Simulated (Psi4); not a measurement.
**Geometry relaxation of Cl2 (part 1 of 2)**

The run: geometry relaxation of Cl2. Method and program: PBE/aug-cc-pVTZ, RKS (Psi4 1.11).

The geometry comes from this level: GFN2-xTB.

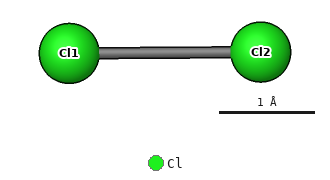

The structure as given in the input (ball-and-stick view, seen at a tilt; atoms are numbered from 1 in the order of the input).

The input (cl2.py)
```python
import psi4

psi4.set_memory(1600000000)
psi4.set_num_threads(1)
psi4.core.set_output_file('output.dat', False)

mol = psi4.geometry("""
Cl     0.859850    -0.286310     0.440860
Cl    -0.859850     0.286310    -0.440860
symmetry c1
""")

psi4.set_options({
    'basis': 'aug-cc-pVTZ',
    'reference': 'rks',
    'puream': True,
    'scf_type': 'pk',
    'dft_radial_points': 99,
    'dft_spherical_points': 590,
    'g_convergence': 'gau_tight',
    'geom_maxiter': 50,
})

e, wfn = psi4.optimize('pbe', return_wfn=True)
print(f'total energy {e:.8f} hartree = {e * 27.211386:.5f} eV')
print(mol.to_string(dtype='xyz', units='Angstrom'))
```

Run on 1 thread of Intel Xeon (Sapphire Rapids), 16 GiB of memory available, shared host.

Command:
```bash
python cl2.py
```

The program's output
```
gradient() will perform analytic gradient computation.

   => Loading Basis Set <=

    Name: AUG-CC-PVTZ
    Role: ORBITAL
    Keyword: BASIS

         ---------------------------------------------------------
                                   SCF
                              RKS Reference
                        1 Threads,   1525 MiB Core
         ---------------------------------------------------------

  ==> Geometry <==

    Molecular point group: c1
    Full point group: D_inf_h

    Geometry (in Angstrom), charge = 0, multiplicity = 1:

       Center              X                  Y                   Z               Mass
    ------------   -----------------  -----------------  -----------------  -----------------
         CL           1.007806022109     0.000000000000     0.000000000000    34.968852682000
         CL          -1.007806022109    -0.000000000000    -0.000000000000    34.968852682000

  Running in c1 symmetry.

  Rotational constants: A = ************  B =      0.23732  C =      0.23732 [cm^-1]
  Rotational constants: A = ************  B =   7114.62349  C =   7114.62349 [MHz]
  Nuclear repulsion =   75.873834115185900

  Charge       = 0
  Multiplicity = 1
  Electrons    = 34
  Nalpha       = 17
  Nbeta        = 17

  ==> Algorithm <==

  SCF Algorithm Type is PK.
  DIIS enabled.
  MOM disabled.
  Fractional occupation disabled.
  Guess Type is SAD.
  Energy threshold   = 1.00e-08
  Density threshold  = 1.00e-08
  Integral threshold = 1.00e-12

  ==> Primary Basis <==

  Basis Set: AUG-CC-PVTZ
    Blend: AUG-CC-PVTZ
    Number of shells: 32
    Number of basis functions: 100
    Number of Cartesian functions: 118
    Spherical Harmonics?: true
    Max angular momentum: 3

  ==> DFT Potential <==

   => LibXC <=

    Version 7.1.2

   => Composite Functional: PBE <=

    PBE GGA Exchange-Correlation Functional

    Deriv               =              1
    GGA                 =           TRUE
    Meta                =          FALSE

    Exchange Hybrid     =          FALSE
    MP2 Hybrid          =          FALSE

   => Exchange Functionals <=

    1.0000     XC_GGA_X_PBE

   => Correlation Functionals <=

    1.0000     XC_GGA_C_PBE

   => LibXC Density Thresholds  <==

    XC_GGA_C_PBE:  1.00E-12
    XC_GGA_X_PBE:  1.00E-15

   => Molecular Quadrature <=

    Radial Scheme          =       TREUTLER
    Pruning Scheme         =           NONE
    Nuclear Scheme         =       TREUTLER

    Blocking Scheme        =         OCTREE
    BS radius alpha        =              1
    Pruning alpha          =              1
    Radial Points          =             99
    Spherical Points       =            590
    Total Points           =         113080
    Total Blocks           =            962
    Max Points             =            254
    Max Functions          =            100
    Weights Tolerance      =       1.00E-15

  ==> Integral Setup <==

  Using in-core PK algorithm.
   Calculation information:
      Number of atoms:                   2
      Number of AO shells:              32
      Number of primitives:            128
      Number of atomic orbitals:       118
      Number of basis functions:       100

      Integral cutoff                 1.00e-12
      Number of threads:                 1

  Performing in-core PK
  Using 25507550 doubles for integral storage.
  We computed 139647 shell quartets total.
  Whereas there are 139656 unique shell quartets.

  ==> DiskJK: Disk-Based J/K Matrices <==

    J tasked:                  Yes
    K tasked:                   No
    wK tasked:                  No
    Memory [MiB]:              842
    Schwarz Cutoff:          1E-12

  Cached 100.0% of DFT collocation blocks in 0.295 [GiB].

  Minimum eigenvalue in the overlap matrix is 4.8139666821E-04.
  Reciprocal condition number of the overlap matrix is 1.0412028953E-04.
    Using symmetric orthogonalization.

  ==> Pre-Iterations <==

  SCF Guess: Superposition of Atomic Densities via on-the-fly atomic UHF (no occupation information).

   -------------------------
    Irrep   Nso     Nmo
   -------------------------
     A        100     100
   -------------------------
    Total     100     100
   -------------------------

  ==> Iterations <==

                        Total Energy        Delta E     RMS |[F,P]|

   @RKS iter SAD:  -919.98039648902170   -9.19980e+02   0.00000e+00
   @RKS iter   1:  -920.01253053836388   -3.21340e-02   2.53985e-03 ADIIS/DIIS
   @RKS iter   2:  -920.01872587553191   -6.19534e-03   2.00086e-03 ADIIS/DIIS
   @RKS iter   3:  -920.03402556837841   -1.52997e-02   3.46815e-04 ADIIS/DIIS
   @RKS iter   4:  -920.03462740490181   -6.01837e-04   7.84054e-05 DIIS
   @RKS iter   5:  -920.03465979599184   -3.23911e-05   1.13485e-06 DIIS
   @RKS iter   6:  -920.03465980199849   -6.00664e-09   1.79421e-07 DIIS
   @RKS iter   7:  -920.03465980219664   -1.98156e-10   1.25660e-08 DIIS
   @RKS iter   8:  -920.03465980219755   -9.09495e-13   8.77252e-10 DIIS
  Energy and wave function converged.

  ==> Post-Iterations <==

   Electrons on quadrature grid:
      Ntotal   =   33.9999996393 ; deviation = -3.607e-07

    Orbital Energies [Eh]
    ---------------------

    Doubly Occupied:

       1A   -100.758239     2A   -100.758223     3A     -9.237835
       4A     -9.237826     5A     -7.067885     6A     -7.067771
       7A     -7.050834     8A     -7.050834     9A     -7.050827
      10A     -7.050827    11A     -0.857554    12A     -0.706014
      13A     -0.439638    14A     -0.364965    15A     -0.364965
      16A     -0.271000    17A     -0.271000

    Virtual:

      18A     -0.163718    19A      0.018115    20A      0.033482
      21A      0.048163    22A      0.048163    23A      0.059480
      24A      0.083160    25A      0.083160    26A      0.146544
      27A      0.146544    28A      0.163212    29A      0.163212
      30A      0.168328    31A      0.256988    32A      0.256988
      33A      0.257300    34A      0.333708    35A      0.353877
      36A      0.353877    37A      0.435333    38A      0.435333
      39A      0.542097    40A      0.543823    41A      0.543823
      42A      0.559670    43A      0.580619    44A      0.580619
      45A      0.612307    46A      0.622235    47A      0.622235
      48A      0.649756    49A      0.683672    50A      0.683672
      51A      0.744959    52A      0.744959    53A      0.824251
      54A      0.857730    55A      0.857730    56A      0.871863
      57A      0.871863    58A      1.008918    59A      1.008918
      60A      1.119912    61A      1.119912    62A      1.134367
      63A      1.226715    64A      1.226715    65A      1.421324
      66A      1.451318    67A      1.451318    68A      1.638746
      69A      2.043466    70A      2.044923    71A      2.044923
      72A      2.061212    73A      2.061212    74A      2.127683
      75A      2.127683    76A      2.183452    77A      2.183452
      78A      2.201081    79A      2.201081    80A      2.211428
      81A      2.414488    82A      2.478921    83A      2.478921
      84A      2.572568    85A      2.579435    86A      2.579435
      87A      2.591360    88A      2.591360    89A      2.599536
      90A      2.599537    91A      2.649723    92A      2.649723
      93A      2.727846    94A      2.727846    95A      2.831581
      96A      2.932951    97A      2.932951    98A      3.802067
      99A      4.936245   100A      6.350911

    Final Occupation by Irrep:
              A
    DOCC [    17 ]
    NA   [    17 ]
    NB   [    17 ]

  @RKS Final Energy:  -920.03465980219755

   => Energetics <=

    Nuclear Repulsion Energy =             75.8738341151859004
    One-Electron Energy =               -1420.9887751369940361
    Two-Electron Energy =                 481.1118996494665225
    DFT Exchange-Correlation Energy =     -56.0316184298559605
    Empirical Dispersion Energy =           0.0000000000000000
    VV10 Nonlocal Energy =                  0.0000000000000000
    Total Energy =                       -920.0346598021975524

Computation Completed

Properties will be evaluated at   0.000000,   0.000000,   0.000000 [a0]

Properties computed using the SCF density matrix

 Multipole Moments:

 ------------------------------------------------------------------------------------
     Multipole            Electronic (a.u.)      Nuclear  (a.u.)        Total (a.u.)
 ------------------------------------------------------------------------------------

 L = 1.  Multiply by 2.5417464519 to convert [e a0] to [Debye]
 Dipole X            :         -0.0000000            0.0000000           -0.0000000
 Dipole Y            :         -0.0000000            0.0000000           -0.0000000
 Dipole Z            :         -0.0000000            0.0000000           -0.0000000
 Magnitude           :                                                    0.0000000

 ------------------------------------------------------------------------------------

	total time  =         12 seconds =       0.20 minutes

         ------------------------------------------------------------
                                   SCF GRAD
         ------------------------------------------------------------

  ==> Geometry <==

    Molecular point group: c1
    Full point group: D_inf_h

    Geometry (in Angstrom), charge = 0, multiplicity = 1:

       Center              X                  Y                   Z               Mass
    ------------   -----------------  -----------------  -----------------  -----------------
         CL           1.007806022109     0.000000000000     0.000000000000    34.968852682000
         CL          -1.007806022109    -0.000000000000    -0.000000000000    34.968852682000

  Nuclear repulsion =   75.873834115185900

  ==> Basis Set <==

  Basis Set: AUG-CC-PVTZ
    Blend: AUG-CC-PVTZ
    Number of shells: 32
    Number of basis functions: 100
    Number of Cartesian functions: 118
    Spherical Harmonics?: true
    Max angular momentum: 3

  ==> DirectJKGrad: Integral-Direct SCF Gradients <==

    Gradient:                    1
    J tasked:                  Yes
    K tasked:                   No
    wK tasked:                  No
    Integrals threads:           1
    Schwarz Cutoff:          1E-12

   => Molecular Quadrature <=

    Radial Scheme          =       TREUTLER
    Pruning Scheme         =           NONE
    Nuclear Scheme         =       TREUTLER

    Blocking Scheme        =         OCTREE
    BS radius alpha        =              1
    Pruning alpha          =              1
    Radial Points          =             99
    Spherical Points       =            590
    Total Points           =         113080
    Total Blocks           =            962
    Max Points             =            254
    Max Functions          =            100
    Weights Tolerance      =       1.00E-15

  -Total Gradient:
     Atom            X                  Y                   Z
    ------   -----------------  -----------------  -----------------
       1       -0.001357130602    -0.000000000000     0.000000000000
       2        0.001357130602     0.000000000000     0.000000000000

	total time  =         32 seconds =       0.53 minutes

    			-----------------------------------------

    			 OPTKING 3.0: for geometry optimizations

    			        with contributions from

    			-----------------------------------------

	                            ===> Fragment 1 <==

	 Z (Atomic Numbers)          Masses                          Geom
	      17.000000            34.968853          1.90447737  0.00000000  0.00000000
	      17.000000            34.968853         -1.90447737 -0.00000000 -0.00000000

	 - Coordinate -           - BOHR/RAD -       - ANG/DEG -
	 R(1,2)           =         3.808955           2.015612

	        --- Internal Coordinate Step in ANG or DEG, aJ/ANG or AJ/DEG ---
	-------------------------------------------------------------------------------
	           Coordinate      Previous         Force          Change          New
	           ----------      --------        ------          ------        ------
	               R(1,2)       2.01561        0.01118        0.00219       2.01780
	-------------------------------------------------------------------------------

	                                 ==> Convergence Check <==

	Measures of convergence in internal coordinates in au.

	Criteria marked as inactive (o), active & met (*), and active & unmet ( ).

	----------------------------------------------------------------------------------------------~
	   Step    Total Energy     Delta E     Max Force     RMS Force      Max Disp      RMS Disp   ~
	----------------------------------------------------------------------------------------------~
	  Convergence Criteria              o    1.50e-05 *    1.00e-05 *    6.00e-05 *    4.00e-05 *~
	----------------------------------------------------------------------------------------------~
	     1    -920.03465980   -9.20e+02 o    1.36e-03      1.36e-03      4.13e-03      4.13e-03    ~
	----------------------------------------------------------------------------------------------

Next Geometry in Ang
	Fragment 1 (Ang)

	   Cl   1.0088987165   0.0000000000   0.0000000000
	   Cl  -1.0088987165  -0.0000000000  -0.0000000000

    Structure for next step:
    Molecular point group: c1
    Full point group: D_inf_h

    Geometry (in Angstrom), charge = 0, multiplicity = 1:

    CL           1.008898716521     0.000000000000     0.000000000000
    CL          -1.008898716521    -0.000000000000    -0.000000000000

gradient() will perform analytic gradient computation.

  ==> Geometry <==

    Molecular point group: c1
    Full point group: D_inf_h

    Geometry (in Angstrom), charge = 0, multiplicity = 1:

       Center              X                  Y                   Z               Mass
    ------------   -----------------  -----------------  -----------------  -----------------
         CL           1.008898716521     0.000000000000     0.000000000000    34.968852682000
         CL          -1.008898716521    -0.000000000000    -0.000000000000    34.968852682000

  Running in c1 symmetry.

  Rotational constants: A = ************  B =      0.23680  C =      0.23680 [cm^-1]
  Rotational constants: A = ************  B =   7099.22076  C =   7099.22076 [MHz]
  Nuclear repulsion =   75.791658458534329

  Charge       = 0
  Multiplicity = 1
  Electrons    = 34
  Nalpha       = 17
  Nbeta        = 17

  ==> Algorithm <==

  SCF Algorithm Type is PK.
  DIIS enabled.
  MOM disabled.
  Fractional occupation disabled.
  Guess Type is READ.
  Energy threshold   = 1.00e-08
  Density threshold  = 1.00e-08
  Integral threshold = 1.00e-12

   => Molecular Quadrature <=

    Radial Scheme          =       TREUTLER
    Pruning Scheme         =           NONE
    Nuclear Scheme         =       TREUTLER

    Blocking Scheme        =         OCTREE
    BS radius alpha        =              1
    Pruning alpha          =              1
    Radial Points          =             99
    Spherical Points       =            590
    Total Points           =         113088
    Total Blocks           =            962
    Max Points             =            255
    Max Functions          =            100
    Weights Tolerance      =       1.00E-15

   => Loading Basis Set <=

    Name: AUG-CC-PVTZ
    Role: ORBITAL
    Keyword: BASIS

  Reading orbitals from file scr/output.default.5740.180.npy, no projection.

  ==> DiskJK: Disk-Based J/K Matrices <==

    J tasked:                  Yes
    K tasked:                   No
    wK tasked:                  No
    Memory [MiB]:              842
    Schwarz Cutoff:          1E-12

  Cached 100.0% of DFT collocation blocks in 0.295 [GiB].

  Minimum eigenvalue in the overlap matrix is 4.8388099472E-04.
  Reciprocal condition number of the overlap matrix is 1.0469465602E-04.
    Using symmetric orthogonalization.

  ==> Pre-Iterations <==

  SCF Guess: Orbitals guess was supplied from a previous computation.
```

Cost: the Psi4 run behind this (2 atoms in its input) took 1.9 min (wall time) on one thread of Intel Xeon Platinum 8488C (Sapphire Rapids). The machine was shared, so the time is rough.
